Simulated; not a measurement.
## Dielectric response of Li2Se (111) films

Wanted: ε of antifluorite Li2Se (111) by finite fields on slabs, and the band edges against the vacuum where run.

Method: plane-wave DFT, PBEsol, built-in PAW.

## Step 1: The structure

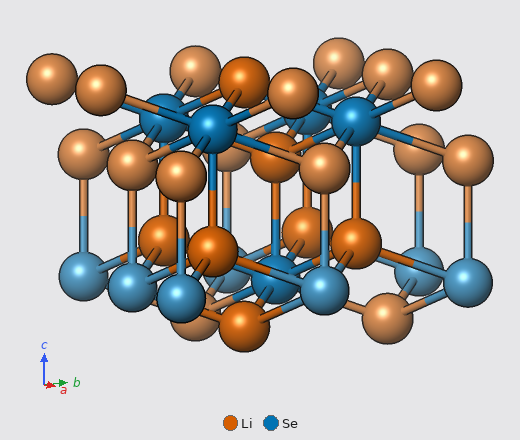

Start, viewed from the side, with the c axis up; lithium orange, selenium blue. Some periodic images of atoms are drawn too.

The cell holds 6 atoms: 4 Li and 2 Se. Its edges and angles: a = 4.243 Å, b = 4.243 Å, c = 23.196 Å, α = 90.0°, β = 90.0°, γ = 120.0°. It derives from Li2Se (antifluorite Li2Se). Vacuum lies along c.

## Step 2: Relaxing the slab, 6 atoms, units 2

The structure is relaxed first, because levels and dipoles at a surface follow the positions of the outer atoms.

input.yaml reads:

```yaml
crystal:
  lattice:
    - [4.24264069, 0.0, 0.0]
    - [-2.12132034, 3.67423461, 0.0]
    - [0.0, 0.0, 23.1961524227]
  atoms:
    - { symbol: Li, position: [0.66666667, 0.33333333, 0.3879953811] }
    - { symbol: Se, position: [0.33333333, 0.66666667, 0.4253302541] }
    - { symbol: Li, position: [0.0, 0.0, 0.462665127] }
    - { symbol: Li, position: [0.33333333, 0.66666667, 0.537334873] }
    - { symbol: Se, position: [0.0, 0.0, 0.5746697459] }
    - { symbol: Li, position: [0.66666667, 0.33333333, 0.6120046189] }
kpoints:
  mp_grid: { grid: [6, 6, 1] }
hamiltonian:
  xc: pbesol
scf:
  occupations: { method: fixed }
  convergence: { dr2_threshold: 1.0e-09 }
efield:
  axis: 3
  dipole_correction: true
  ramp_position: 0.97
  ramp_width: 0.06
relax:
  f_tol: 0.003
  max_steps: 100
output:
  eigenvalues: true
  write_potential: true
  write_density: true
  volumetric_format: npy
```

On the command line:

```sh
$ dft run input.yaml --threads 4 --pin off --max-ram 6144MiB --backend cpu --events-out ev --progress --plain --runs-dir out
```

Numbers of over 12 decimals in the logs are rounded to 6 here.

The program printed:

```text
Engine: dft, aarch64-unknown-linux-gnu
Pseudopotentials: kind: paw
Pseudopotential: Li, paw, valence charge 3, recommended cutoff 420 eV (normal), Li.paw
Pseudopotential: Se, paw, valence charge 16, recommended cutoff 420 eV (normal), Se.paw
Functional definition: PBEsol
  exchange = pbesol_x
  correlation = pbesol_c
Crystal: 6 atoms, lattice volume = 361.592 Å³
Basis set: ecut = 420 eV, 7043 PW (Γ), exchange–correlation on 60×60×320 points (8 copies of the dense FFT grid, shifted against one another)
Bands: 28, of which v1, the nominal top of the filled ones, is band 22 counted from 1 (21 counted from 0)
Symmetry: 6 space group operations
k-points: 7 of 36 (time reversal used)
Non-local potential: Li, projectors of the file, l = 0: 3, l = 1: 2, l = 2: 1
Non-local potential: Se, projectors of the file, l = 0: 2, l = 1: 2, l = 2: 3, l = 3: 1
PAW form: soft (Blöchl's): semilocal exchange-correlation on the pseudo side does not see the compensation charge
PAW frozen core: Se, regenerated for the run's functional, and the local potential with it (the file was generated under x = pbe(κ = 0.804, μ = 0.219515), c = pbe(β = 0.066725))
PAW one-centre angular grid: Li, 110 points (default); XC on 64 Gauss nodes
PAW one-centre angular grid: Se, 590 points (default); XC on 64 Gauss nodes
Initial density: superposition of atomic densities (neutral atoms: chi_scale 0, normalization atom), corrected by the library's trained network
Initial wavefunctions: pseudopotential atomic-orbital guess
Functional: x = pbesol(κ = 0.804, μ = 0.123457), c = pbesol(β = 0.046)
SCF iter   1: F=—  HF=-11667.208226 eV  |F-HF|=—  |Δ(HF+E_count)|=         —  Δρ=1.20e-3  dr2=4.32e-3  ethr=1.77e-3  p=-0.000 e·Å  D=-9.02e-15 V/Å  ΔV_dip=0.00 eV  dr2_dipole=1.21e-10  V_vac-E_F(+/−)=4.04/4.04 eV  ⟨swp⟩=5.0  Hψ=760  notcnv=0  defer=22
efield: sawtooth ramp at fractional position 0.9700 (set: `efield.ramp_position`, or a place that a band, a saddle search or an elastic batch's reference lends), width 0.0600; the density the first Hamiltonian is built on has a dipole p = -0.000 e·Å; the dipole correction subtracts the counter field D = -9.02e-15 V/Å, which shifts the + side's vacuum level by +0.00 eV against the − side's; the planar-averaged density in the ramp window peaks in size at 4.9e-6 e/Å³
preconditioner: auto → Resta (q_TF=auto, 1.921 Å⁻¹)  ε∞=1.8  [insulator: Δε(μ)=2.757 eV  Ē_g=8.531 eV  n_scr=56 (ndim 8)  ℏωp=7.8 eV  f_vac=0.661  ε∞_Penn≈1.8  vacuum switching on, ρ_ref=5.3e-3 e/Å³]
SCF iter   2: F=—  HF=-11667.207102 eV  |F-HF|=—  |Δ(HF+E_count)|=   1.12e-3  Δρ=5.96e-4  dr2=9.14e-4  ethr=9.83e-6  p=0.000 e·Å  D=3.87e-6 V/Å  ΔV_dip=-0.00 eV  dr2_dipole=1.83e-10  V_vac-E_F(+/−)=4.04/4.04 eV  ⟨swp⟩=3.3  Hψ=367  notcnv=0  defer=27
density mixer auto → msr1: gapped (density of states about μ 0.01 of a free-electron gas's, 56 screened modes)
SCF iter   3: F=—  HF=-11667.207730 eV  |F-HF|=—  |Δ(HF+E_count)|=   6.28e-4  Δρ=1.22e-4  dr2=1.14e-4  ethr=2.08e-6  p=-0.000 e·Å  D=-5.47e-6 V/Å  ΔV_dip=0.00 eV  dr2_dipole=9.38e-10  V_vac-E_F(+/−)=4.05/4.05 eV  ⟨swp⟩=3.1  Hψ=297  notcnv=0  defer=27
SCF iter   4: F=—  HF=-11667.207761 eV  |F-HF|=—  |Δ(HF+E_count)|=   3.16e-5  Δρ=4.40e-5  dr2=1.17e-5  ethr=2.58e-7  p=0.000 e·Å  D=4.24e-6 V/Å  ΔV_dip=-0.00 eV  dr2_dipole=3.93e-10  V_vac-E_F(+/−)=4.04/4.04 eV  ⟨swp⟩=2.6  Hψ=276  notcnv=0  defer=27
SCF iter   5: F=—  HF=-11667.207765 eV  |F-HF|=—  |Δ(HF+E_count)|=   3.96e-6  Δρ=1.43e-5  dr2=2.13e-6  ethr=2.65e-8  p=-0.000 e·Å  D=-5.42e-6 V/Å  ΔV_dip=0.00 eV  dr2_dipole=6.85e-10  V_vac-E_F(+/−)=4.05/4.05 eV  ⟨swp⟩=2.0  Hψ=243  notcnv=0  defer=27
SCF iter   6: F=—  HF=-11667.207692 eV  |F-HF|=—  |Δ(HF+E_count)|=   7.31e-5  Δρ=3.02e-6  dr2=4.46e-8  ethr=4.85e-9  p=0.000 e·Å  D=1.12e-6 V/Å  ΔV_dip=-0.00 eV  dr2_dipole=3.14e-11  V_vac-E_F(+/−)=4.05/4.05 eV  ⟨swp⟩=3.0  Hψ=348  notcnv=0  defer=25
SCF iter   7: F=—  HF=-11667.207692 eV  |F-HF|=—  |Δ(HF+E_count)|=   1.66e-7  Δρ=8.84e-7  dr2=4.86e-9  ethr=1.01e-10  p=-0.000 e·Å  D=-2.77e-6 V/Å  ΔV_dip=0.00 eV  dr2_dipole=1.88e-10  V_vac-E_F(+/−)=4.05/4.05 eV  ⟨swp⟩=2.0  Hψ=339  notcnv=0  defer=25
iter 8 did not close the SCF: its close was put off until two iterations running show no level that it waits for move by more than its bar (scf_convergence_deferred on its scf_iter line)
SCF iter   8: F=-11667.207692 eV  HF=-11667.207692 eV  |F-HF|=4.51e-10  |Δ(HF+E_count)|=  9.42e-10  Δρ=2.95e-7  dr2=8.07e-10  ethr=2.27e-12  p=0.000 e·Å  D=1.79e-6 V/Å  ΔV_dip=-0.00 eV  dr2_dipole=7.75e-11  V_vac-E_F(+/−)=4.05/4.05 eV  ⟨swp⟩=17.6  Hψ=1571  notcnv=0
iter 9 did not close the SCF: its close was put off until two iterations running show no level that it waits for move by more than its bar (scf_convergence_deferred on its scf_iter line)
SCF iter   9: F=-11667.207692 eV  HF=-11667.207692 eV  |F-HF|=4.35e-10  |Δ(HF+E_count)|=  2.96e-10  Δρ=1.27e-7  dr2=3.85e-10  ethr=1.83e-12  p=-0.000 e·Å  D=-2.22e-6 V/Å  ΔV_dip=0.00 eV  dr2_dipole=1.18e-10  V_vac-E_F(+/−)=4.05/4.05 eV  ⟨swp⟩=6.0  Hψ=1108  notcnv=0
iter 10 did not close the SCF: its close was put off until two iterations running show no level that it waits for move by more than its bar (scf_convergence_deferred on its scf_iter line)
SCF iter  10: F=-11667.207692 eV  HF=-11667.207692 eV  |F-HF|=7.28e-12  |Δ(HF+E_count)|=  6.00e-11  Δρ=3.03e-8  dr2=5.07e-12  ethr=1.00e-12  p=0.000 e·Å  D=5.75e-8 V/Å  ΔV_dip=-0.00 eV  dr2_dipole=8.94e-14  V_vac-E_F(+/−)=4.05/4.05 eV  ⟨swp⟩=4.1  Hψ=912  notcnv=0
SCF iter  11: F=-11667.207692 eV  HF=-11667.207692 eV  |F-HF|=2.55e-11  |Δ(HF+E_count)|=  7.28e-12  Δρ=5.58e-9  dr2=1.89e-13  ethr=1.00e-12  p=-0.000 e·Å  D=-3.91e-9 V/Å  ΔV_dip=0.00 eV  dr2_dipole=2.84e-16  V_vac-E_F(+/−)=4.05/4.05 eV  ⟨swp⟩=4.0  Hψ=753  notcnv=0
SCF 1 converged in 11 iterations: F = -11667.207692 eV  dr2 = 1.89e-13
  greatest PAW one-centre occupation: 1.000 electrons in one spin orbital (limit 2), on the Se atom at site 4 (counted from 0), in its partial waves of l = 2
relax step   1: F+E_penalty+E_count = -11667.20769244 eV  Δ(F+E_penalty+E_count) = +0.000e0 eV  max|allowed force component| = 3.649e-1 eV/Å  Δτ_max = 0.0000 Å  (11 SCF iters, accepted)
Initial density: handed on by an earlier stage of this run
Initial wavefunctions: those handed on with the density
iter 1 solved again at ethr=5.85e-5 eV; its pass at ethr=3.10e-3 eV (dr2=2.57e-2 eV) is discarded
[...]
SCF 3 converged in 10 iterations: F = -11667.291613 eV  dr2 = 4.23e-13
relax step   3: F+E_penalty+E_count = -11667.29161327 eV  Δ(F+E_penalty+E_count) = -5.211e-3 eV  max|allowed force component| = 3.396e-2 eV/Å  Δτ_max = 0.0363 Å  (10 SCF iters, accepted)
[...]
relax step   4: F+E_penalty+E_count = -11667.29200982 eV  Δ(F+E_penalty+E_count) = -3.966e-4 eV  max|allowed force component| = 3.595e-3 eV/Å  Δτ_max = 0.0124 Å  (9 SCF iters, accepted)
SCF iter   1: F=—  HF=-11667.292085 eV  |F-HF|=—  |Δ(HF+E_count)|=         —  Δρ=1.72e-5  dr2=5.99e-6  ethr=3.15e-8  p=0.000 e·Å  D=7.27e-9 V/Å  ΔV_dip=-0.00 eV  dr2_dipole=1.93e-15  V_vac-E_F(+/−)=4.77/4.77 eV  ⟨swp⟩=2.0  Hψ=379  notcnv=0  defer=27
efield: sawtooth ramp at fractional position 0.9700 (set: `efield.ramp_position`, or a place that a band, a saddle search or an elastic batch's reference lends), width 0.0600; the density the first Hamiltonian is built on has a dipole p = 0.000 e·Å; the dipole correction subtracts the counter field D = 7.27e-9 V/Å, which shifts the + side's vacuum level by -0.00 eV against the − side's; the planar-averaged density in the ramp window peaks in size at 5.0e-6 e/Å³
preconditioner: auto → Resta (q_TF=auto, 1.921 Å⁻¹)  ε∞=1.8  [insulator: Δε(μ)=3.262 eV  Ē_g=8.977 eV  n_scr=56 (ndim 8)  ℏωp=7.8 eV  f_vac=0.669  ε∞_Penn≈1.8  vacuum switching on, ρ_ref=5.8e-3 e/Å³]
SCF iter   2: F=—  HF=-11667.292086 eV  |F-HF|=—  |Δ(HF+E_count)|=   1.16e-6  Δρ=7.10e-6  dr2=2.58e-7  ethr=1.36e-8  p=-0.000 e·Å  D=-5.16e-9 V/Å  ΔV_dip=0.00 eV  dr2_dipole=2.85e-14  V_vac-E_F(+/−)=4.77/4.77 eV  ⟨swp⟩=2.0  Hψ=290  notcnv=0  defer=11  κ⁻¹=1.0e0(r=1)
density mixer auto → broyden: gapped, where msr1 would fit the directions that read negative (density of states about μ 0.01 of a free-electron gas's, 56 screened modes)
SCF iter   3: F=—  HF=-11667.292014 eV  |F-HF|=—  |Δ(HF+E_count)|=   7.21e-5  Δρ=2.97e-6  dr2=3.61e-8  ethr=5.86e-10  p=-0.000 e·Å  D=-4.76e-8 V/Å  ΔV_dip=0.00 eV  dr2_dipole=1.68e-14  V_vac-E_F(+/−)=4.77/4.77 eV  ⟨swp⟩=2.0  Hψ=227  notcnv=0  defer=11  κ⁻¹=8.5e-3(r=2)
SCF iter   4: F=—  HF=-11667.292014 eV  |F-HF|=—  |Δ(HF+E_count)|=   6.24e-9  Δρ=7.13e-7  dr2=2.37e-9  ethr=8.20e-11  p=0.000 e·Å  D=9.25e-9 V/Å  ΔV_dip=-0.00 eV  dr2_dipole=1.49e-14  V_vac-E_F(+/−)=4.77/4.77 eV  ⟨swp⟩=2.6  Hψ=277  notcnv=0  defer=11  κ⁻¹=1.7e-4(r=3)
iter 5 did not close the SCF: its close was put off until two iterations running show no level that it waits for move by more than its bar (scf_convergence_deferred on its scf_iter line)
SCF iter   5: F=-11667.292014 eV  HF=-11667.292014 eV  |F-HF|=2.16e-9  |Δ(HF+E_count)|=   8.63e-9  Δρ=1.63e-7  dr2=1.48e-10  ethr=2.27e-12  p=-0.000 e·Å  D=-6.09e-8 V/Å  ΔV_dip=0.00 eV  dr2_dipole=8.06e-14  V_vac-E_F(+/−)=4.77/4.77 eV  ⟨swp⟩=11.1  Hψ=1094  notcnv=0  κ⁻¹=2.0e-5(r=4)
iter 6 did not close the SCF: its close was put off until two iterations running show no level that it waits for move by more than its bar (scf_convergence_deferred on its scf_iter line)
SCF iter   6: F=-11667.292014 eV  HF=-11667.292014 eV  |F-HF|=5.28e-10  |Δ(HF+E_count)|=   1.71e-9  Δρ=6.05e-8  dr2=8.12e-12  ethr=1.00e-12  p=0.000 e·Å  D=2.67e-8 V/Å  ΔV_dip=-0.00 eV  dr2_dipole=1.59e-14  V_vac-E_F(+/−)=4.77/4.77 eV  ⟨swp⟩=6.1  Hψ=992  notcnv=0  κ⁻¹=1.1e-6(r=5)
iter 7 did not close the SCF: its close was put off until two iterations running show no level that it waits for move by more than its bar (scf_convergence_deferred on its scf_iter line)
SCF iter   7: F=-11667.292014 eV  HF=-11667.292014 eV  |F-HF|=2.91e-11  |Δ(HF+E_count)|=  5.20e-10  Δρ=1.40e-8  dr2=8.53e-13  ethr=1.00e-12  p=-0.000 e·Å  D=-3.69e-8 V/Å  ΔV_dip=0.00 eV  dr2_dipole=3.02e-14  V_vac-E_F(+/−)=4.77/4.77 eV  ⟨swp⟩=6.0  Hψ=861  notcnv=0  κ⁻¹=1.5e-7(r=6)
iter 8 did not close the SCF: its close was put off until two iterations running show no level that it waits for move by more than its bar (scf_convergence_deferred on its scf_iter line)
SCF iter   8: F=-11667.292014 eV  HF=-11667.292014 eV  |F-HF|=2.00e-11  |Δ(HF+E_count)|=  1.27e-11  Δρ=6.89e-9  dr2=1.11e-13  ethr=1.00e-12  p=0.000 e·Å  D=9.70e-9 V/Å  ΔV_dip=-0.00 eV  dr2_dipole=2.65e-15  V_vac-E_F(+/−)=4.77/4.77 eV  ⟨swp⟩=3.1  Hψ=660  notcnv=0  κ⁻¹=1.9e-8(r=7)
SCF iter   9: F=-11667.292014 eV  HF=-11667.292014 eV  |F-HF|=2.36e-11  |Δ(HF+E_count)|=  2.00e-11  Δρ=1.76e-9  dr2=3.53e-14  ethr=1.00e-12  p=-0.000 e·Å  D=-1.88e-9 V/Å  ΔV_dip=0.00 eV  dr2_dipole=1.68e-18  V_vac-E_F(+/−)=4.77/4.77 eV  ⟨swp⟩=3.0  Hψ=604  notcnv=0
SCF 5 converged in 9 iterations: F = -11667.292014 eV  dr2 = 3.53e-14
  greatest PAW one-centre occupation: 1.000 electrons in one spin orbital (limit 2), on the Se atom at site 1 (counted from 0), in its partial waves of l = 2
relax step   5: F+E_penalty+E_count = -11667.29201434 eV  Δ(F+E_penalty+E_count) = -4.520e-6 eV  max|allowed force component| = 6.019e-5 eV/Å  Δτ_max = 0.0010 Å  (9 SCF iters, accepted)
SCF converged after 9 iterations
Stability not checked: this state was not tested for a lower state beside it, because the mixer in use, unlike msr1, does not test its closes by its own steps (another_mixer; see scf.mixing.algorithm and scf.lower_state_search)
Free energy (F): -11667.292014 eV
Harris-Foulkes:  -11667.292014 eV  (|F-HF|=2.36e-11)
Internal energy: -11667.292014 eV  (E = F + TS)
E sigma→0 (E₀):  -11667.292014 eV
Fermi energy:    -2.371105 eV
Dipole field:    D = -0.000000 V/Å  (p = -0.000000 e·Å, saw-weighted, corrected)
Work function:   Φ+ = 4.7697 eV   Φ− = 4.7697 eV
Levels:          The Fermi level and band energies are counted from a zero that moves with the ramp; work functions are not
--- Per-component energies (eV) ---
  E_band       = -1422.688728
  E_kinetic    = 327.290790
  E_local      = -29256.056489  (includes V_loc(G=0)·N_el)
  E_nonlocal   = -1319.380437
  E_hartree    = 14344.243284
  E_xc         = -250.750736
  E_vxc        = -253.439206  (∫ρ·V_xc dr)
  E_paw        = -3813.354893  (= ΣΔE_a)
  E_vpaw       = 390.411035  (= ΣTr[D̂ρ^β])
  E_aug_tail   = -0.000981  (compensation charges beyond the density's cutoff)
  E_efield     = 0.000000  (sawtooth field / dipole correction)
  E_vefield    = 0.000000  (∫n·V_field dr)
  E_ewald      = 8298.700546
  E_core_change = 2.016901  (= ΣΔE_core)
  E_smearing   = -0.000000  (= −TS)
  E_closure    = -0.000000  (closes the sum)
  Σ components = -11667.292014   (vs F -11667.292014, Δ=0.00e0)
--- Forces (eV/Å), atoms counted from 1 ---
  atom   1  Li     0.00000000     0.00000000    -0.00006019
  atom   2  Se     0.00000000    -0.00000000     0.00005616
  atom   3  Li    -0.00000000     0.00000000     0.00002800
  atom   4  Li    -0.00000000    -0.00000000    -0.00002796
  atom   5  Se    -0.00000000     0.00000000    -0.00005621
  atom   6  Li     0.00000000     0.00000000     0.00006019
  max |Σ_I F_I| component: 3.65e-10 eV/Å
--- Band table (eV; the first three rows and the last of 7) ---
  k-point 0: bands = [... 18 lower, -2.6284, -2.6284, -2.3711, -2.3711, 0.8895, 1.6382, 2.2378, 2.6834, ... 2 higher]
  k-point 1: bands = [... 18 lower, -3.0549, -2.9079, -2.7632, -2.5522, 1.3915, 1.8030, 2.5502, 2.8648, ... 2 higher]
  k-point 2: bands = [... 18 lower, -3.6577, -3.3367, -2.8920, -2.7303, 1.5513, 2.2466, 2.5453, 3.1535, ... 2 higher]
  k-point 6: bands = [... 18 lower, -4.3209, -3.7914, -3.0278, -3.0278, 2.0968, 3.4455, 3.4455, 3.5591, ... 2 higher]
--- Relaxed structure (5 steps of the walk, 5 accepted, 0 SCFs on fresh bases) ---
  F+E_penalty+E_count = -11667.29201434 eV   max|allowed force component| = 6.019e-5 eV/Å
  atoms:
    - { symbol: Li, position: [0.666667, 0.333333, 0.397626] }
    - { symbol: Se, position: [0.333333, 0.666667, 0.424764] }
    - { symbol: Li, position: [3.715690862765509e-19, 3.7156908547898054e-19, 0.464502] }
    - { symbol: Li, position: [0.333333, 0.666667, 0.535498] }
    - { symbol: Se, position: [1.1457653588183785e-19, 1.1457653563590042e-19, 0.575236] }
    - { symbol: Li, position: [0.666667, 0.333333, 0.602374] }
```

Run time: 13 s. Hardware: 4 threads of Arm Neoverse V2, shared host; peak memory 0.6 GiB; 47 s of CPU time.

Relaxation path:

| step | energy less that of the first step (eV) | largest force component (eV/Å) |
| --- | --- | --- |
| 1 | 0.0000 | 0.3649 |
| 2 | -0.0787 | 0.1257 |
| 3 | -0.0839 | 0.0340 |
| 4 | -0.0843 | 0.0036 |
| 5 | -0.0843 | 0.0001 |

The run keeps the 6 symmetry operations that it works with, so distortions that break them were not tested.

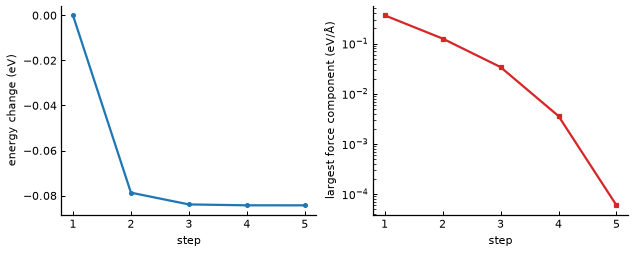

Energy and largest force along the relaxation.

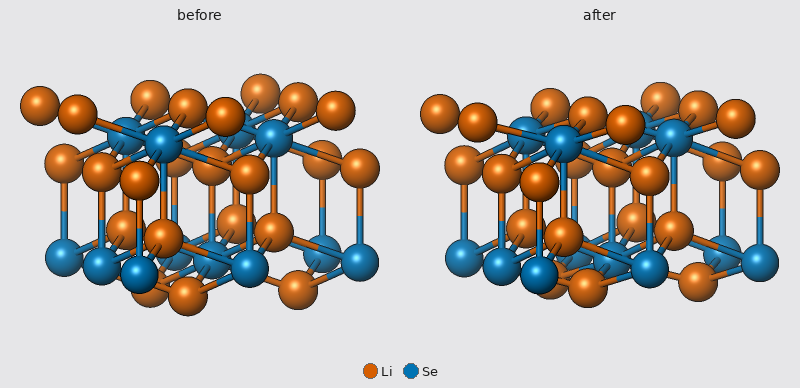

Before and after, at one scale.

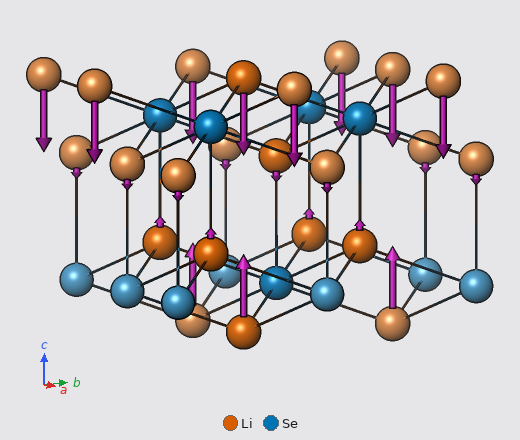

Displacements in the relaxation, exaggerated; the longest in the cell stands for 0.22 Å. Some periodic images of atoms are drawn too.

The atoms that moved most (Å):

| atom | dx | dy | dz | length |
| --- | --- | --- | --- | --- |
| Li1 | 0.000 | 0.000 | 0.223 | 0.223 |
| Li6 | 0.000 | 0.000 | -0.223 | 0.223 |
| Li4 | 0.000 | 0.000 | -0.043 | 0.043 |
| Li3 | 0.000 | 0.000 | 0.043 | 0.043 |
| Se5 | 0.000 | 0.000 | 0.013 | 0.013 |
| Se2 | 0.000 | 0.000 | -0.013 | 0.013 |

Final coordinates:

```xyz
6
Lattice="4.2426 0.0000 0.0000 -2.1213 3.6742 0.0000 0.0000 0.0000 23.1962" Properties=species:S:1:pos:R:3
Li    2.1213    1.2247    9.2234
Se    0.0000    2.4495    9.8529
Li    0.0000    0.0000   10.7746
Li    0.0000    2.4495   12.4215
Se    0.0000    0.0000   13.3433
Li    2.1213    1.2247   13.9727
```

Numbers from this step:

```
gap on the k-mesh             : 3.261 eV
dipole along the normal       : -1.17e-9 e·Å
ionisation energy, upper face : 4.770 eV
electron affinity, upper face : 1.509 eV
```

Running mean over 3.464 Å of the planar mean; the ramp of the sawtooth is left out. Table of electron's electrostatic potential energy less the highest filled level by z:

| z (Å) | electron's electrostatic potential energy less the highest filled level (eV) |
| --- | --- |
| 4 | 4.77 |
| 6 | 4.75 |
| 8 | 2.67 |
| 10 | 4.6e-4 |
| 12 | -0.152 |
| 14 | 0.504 |
| 16 | 4.28 |
| 18 | 4.77 |
| 20 | 4.77 |

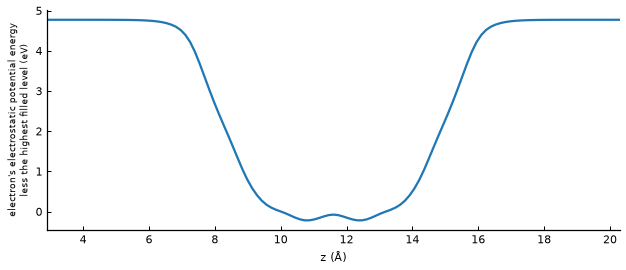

Electron's electrostatic potential energy less the highest filled level, plotted against z.

The relaxation took 5 steps and lowered the energy by 0.084 eV; the largest force on the free atoms ends at 6.0e-5 eV/Å.

The gap is 3.26 eV, with the valence edge 4.77 eV and the conduction edge 1.51 eV under the upper vacuum level.

[end of part 1 of 4]

[Logs are printed without paths, hosts, clocks, repeated set-up lines and the standing remarks that a program may print on its own settings, such as how far it seeks lower states.]

[Hosts, paths, dates, database ids (printed as entryN), source tags and the programs' standing remarks are cut or masked in the printed files.]

[Maps of the electrostatic potential energy from the program leave out the sawtooth potential of an applied field or a dipole correction, so their vacuum need not be flat; planar profiles and work functions include it.]
